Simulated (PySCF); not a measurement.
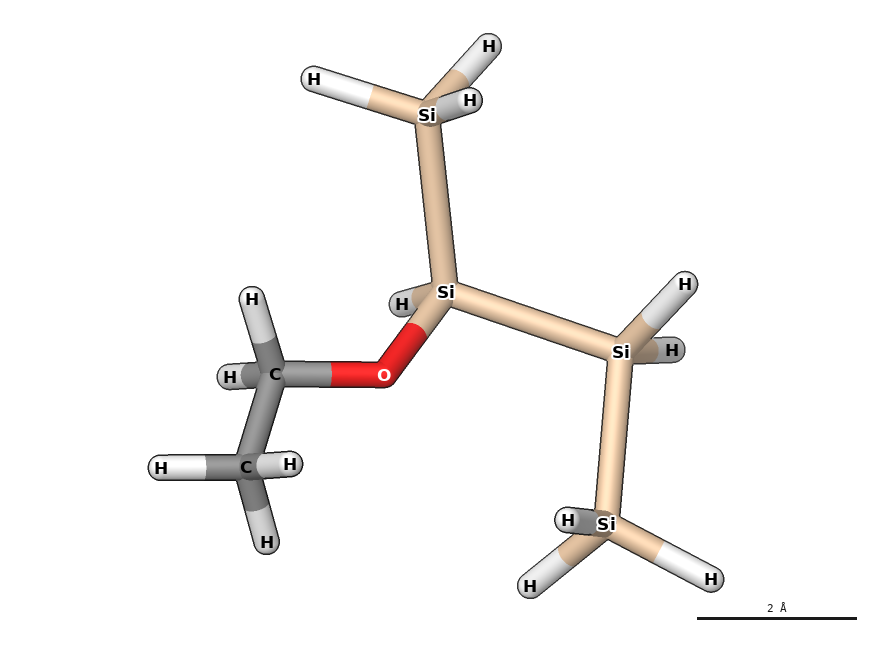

Stick drawing of a structure.

The geometry was computed by an optimisation with PBE0-D3(BJ)/def2-SVP. No frequency run is at hand to confirm it as a minimum.

**Which formula does it have?**

C2H14OSi4, 21 atoms: 2 carbon, 14 hydrogen, 1 oxygen and 4 silicon.

**What is its SMILES?**

CCO[Si@@H]([SiH3])[SiH2][SiH3]

**Count the bonded pairs by element.**

9 Si–H, 5 C–H, 3 Si–Si, 1 C–C, 1 C–O, 1 O–Si.

**Give the symmetry (Schoenflies symbol).**

C1.

**Name some functional groups or characteristic bonds that it holds.**

Among them: Si–H bond, Si–O bond.

Time and hardware: the PBE0-D3(BJ)/def2-SVP geometry optimisation behind this (21 atoms in its input) took 9.5 min on one thread (processor not recorded).
